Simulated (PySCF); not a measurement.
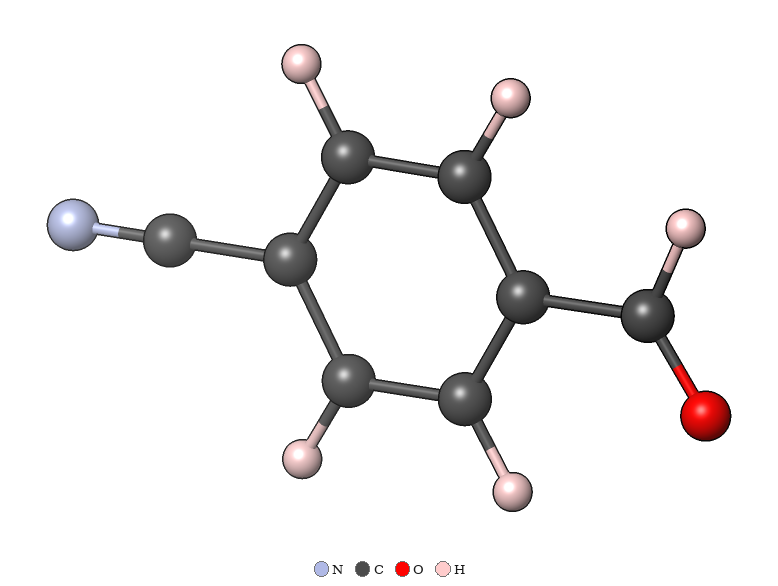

Every bond is drawn as one stick, whatever its order.

Computed geometry: PBE0-D3(BJ)/def2-TZVP optimisation. No frequency run is at hand to confirm it as a minimum.

What does the picture show?

Formula C8H5NO. Its SMILES string is `N#Cc1ccc(C=O)cc1`. Independent rings (smallest set): 1 of 6 members, 1 of them aromatic. Among its groups: aldehyde, nitrile. The point group is Cs. All atoms lie on one plane. Coordination: 1 C linear; 7 C trigonal planar.

More results for the same structure follow; atom numbers are the same in all pictures, views and colours differ.

**Shape**

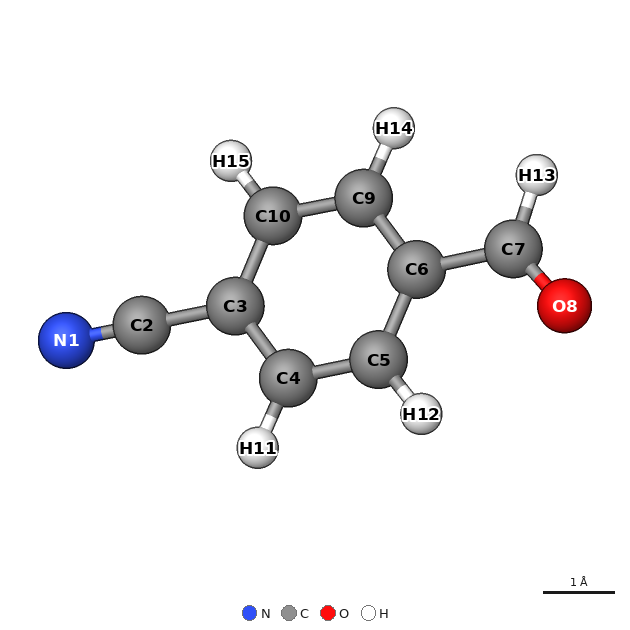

Numbered structure. No frequency run is at hand to confirm it as a minimum.

What are the angles C2–C3–C10, C3–C4–C5, C3–C4–H11, C4–C3–C10, C5–C4–H11, C5–C6–C7, C5–C6–C9, C6–C5–H12, C6–C7–O8, C6–C7–H13, C7–C6–C9, C9–C10–H15?

```csv
angle,degrees
C2–C3–C10,119.7
C3–C4–C5,119.6
C3–C4–H11,119.5
C4–C3–C10,120.6
C5–C4–H11,121.0
C5–C6–C7,120.4
C5–C6–C9,120.1
C6–C5–H12,118.7
C6–C7–O8,124.3
C6–C7–H13,114.6
C7–C6–C9,119.4
C9–C10–H15,121.1
```

**Dipole moment**

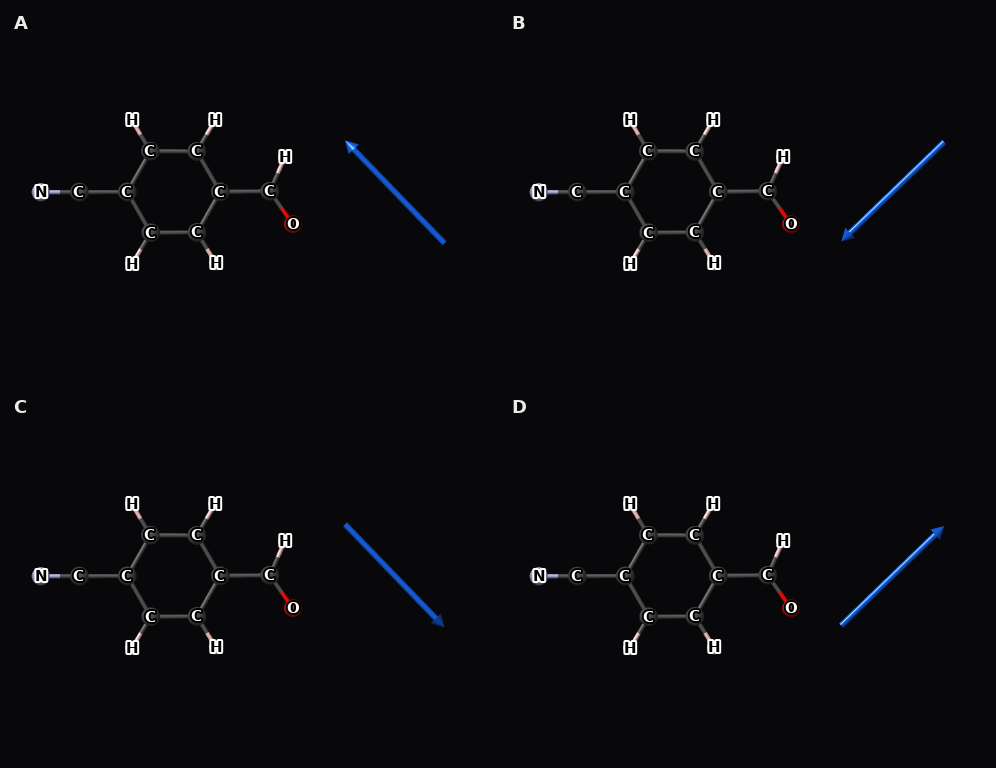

The same molecule four times, each with an arrow. No frequency run is at hand to confirm it as a minimum. Properties computed with PBE0/pcSseg-2, gas phase (PySCF 2.14.0).

> Which arrow points along the dipole moment, from the negative to the positive end?

D. The dipole moment is 2.50 D.

**NMR shielding**

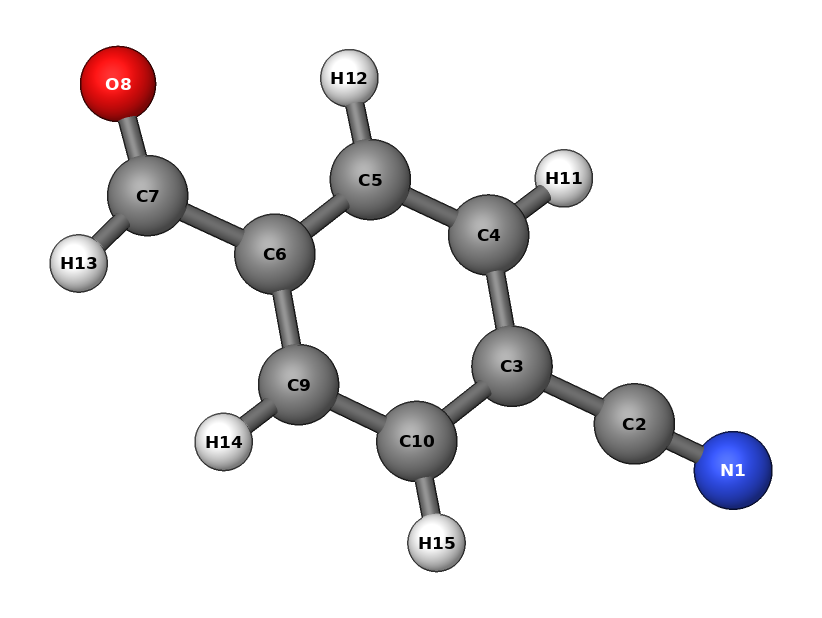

No frequency run is at hand to confirm it as a minimum. Level of theory: GIAO WP04/pcSseg-2 NMR shielding, non-relativistic, IEF-PCM chloroform (PySCF 2.14.0). Principal shieldings σ11 ≤ σ22 ≤ σ33, span Ω = σ33 − σ11, skew κ = 3(σiso − σ22)/Ω.

Give the shielding tensors of the N atoms.

```tsv
atom	σ11	σ22	σ33	σiso	Ω	κ
N1	−191.7	−176.5	232.9	−45.1	424.6	0.93
```

Shieldings and span in ppm.

**Levels of theory compared**

No frequency run is at hand to confirm it as a minimum. Program: PySCF 2.14.0.

Compare HOMO–LUMO gap (eV) at these levels: B97-2/pcSseg-2; KT3/pcSseg-2; PBE0/pcSseg-2; WP04/pcSseg-2 in chloroform (IEF-PCM); ωB97X-D/pcSseg-2; ωB97X-D/pcSseg-2 in chloroform (IEF-PCM).

```csv
level,HOMO–LUMO gap (eV)
B97-2/pcSseg-2,4.94
KT3/pcSseg-2,3.02
PBE0/pcSseg-2,5.27
WP04/pcSseg-2 in chloroform (IEF-PCM),4.38
ωB97X-D/pcSseg-2,8.81
ωB97X-D/pcSseg-2 in chloroform (IEF-PCM),8.83
```

Wall time of the runs with 15 atoms in the input: B97-2/pcSseg-2 NMR shielding, 2.9 min; WP04/pcSseg-2 NMR shielding, 3 min; PBE0/pcSseg-2 NMR shielding, 3.5 min; wB97X-D/pcSseg-2 NMR shielding (2 runs), 3.8 to 3.9 min each; KT3/pcSseg-2 NMR shielding, 3.9 min; PBE0-D3(BJ)/def2-TZVP geometry optimisation, 14 min. They ran on 2 threads of Intel Xeon at 2.5 GHz. This isn't a like-for-like benchmark. The hosts were shared with other jobs, which can slow a run.
